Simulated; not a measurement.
# Si3Mo: the cost of one run

Method: DFT PBE, scalar-relativistic, plane waves, PAW.

### Step 1. The system as given

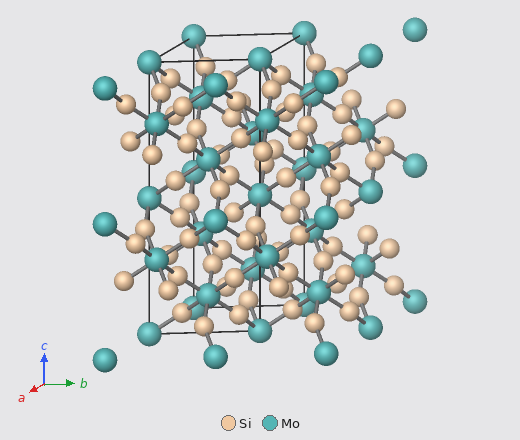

Start, viewed slightly off an axis; silicon light orange, molybdenum teal. 2×2×1 cells are drawn. Atoms on the faces are drawn again on the opposite ones. The cell drawn here is the conventional one.

As a file:

```cif
data_structure
_symmetry_space_group_name_H-M 'P 1'
_symmetry_Int_Tables_number 1
_cell_length_a 5.7427
_cell_length_b 5.7427
_cell_length_c 5.7427
_cell_angle_alpha 58.677
_cell_angle_beta 58.677
_cell_angle_gamma 58.677
_cell_volume 129.87
loop_
_atom_site_label
_atom_site_type_symbol
_atom_site_fract_x
_atom_site_fract_y
_atom_site_fract_z
_atom_site_occupancy
Si1 Si 0.17750 0.32250 0.75000 1
Si2 Si 0.75000 0.17750 0.32250 1
Si3 Si 0.32250 0.75000 0.17750 1
Si4 Si 0.82250 0.67750 0.25000 1
Si5 Si 0.25000 0.82250 0.67750 1
Si6 Si 0.67750 0.25000 0.82250 1
Mo1 Mo 0.50000 0.50000 0.50000 1
Mo2 Mo 0.00000 0.00000 0.00000 1
```

This is candidate A: AlF3 type (R-3c, No. 167).

(A quick probe on a coarse mesh, which set the mesh and smearing, is not shown.)

### Step 3. Rough relaxation on the coarse mesh (candidate A)

Input file input.yaml:

```yaml
crystal:
  lattice:
    - [2.8137704066, 1.6245311016, 4.7352487205]
    - [-2.8137704066, 1.6245311016, 4.7352487205]
    - [0.0, -3.2490622034, 4.7352487205]
  atoms:
    - { symbol: Si, position: [0.1775, 0.3225, 0.75] }
    - { symbol: Si, position: [0.75, 0.1775, 0.3225] }
    - { symbol: Si, position: [0.3225, 0.75, 0.1775] }
    - { symbol: Si, position: [0.8225, 0.6775, 0.25] }
    - { symbol: Si, position: [0.25, 0.8225, 0.6775] }
    - { symbol: Si, position: [0.6775, 0.25, 0.8225] }
    - { symbol: Mo, position: [0.5, 0.5, 0.5] }
    - { symbol: Mo, position: [0.0, 0.0, 0.0] }
basis:
  ecutwfc: 420
kpoints:
  mp_grid: { grid: [6, 6, 6] }
hamiltonian:
  xc: pbe
scf:
  occupations: { method: gaussian, width: 0.1 }
  lower_state_search: "off"
output:
  forces: true
  stress: true
  eigenvalues: true
relax:
  adjacent_minimum: "off"
  f_tol: 0.04
  max_steps: 70
  cell: { stress_tol: 0.4 }
```

Started as:

```bash
> dft run input.yaml --threads 1 --pin off --max-ram 2560MiB --backend cpu --events-out ev --progress --plain --runs-dir out
```

What time and memory should one allow on 1 thread of Intel Xeon 6975P-C (Granite Rapids), shared host?

About 52 s, with a peak of 0.59 GiB.
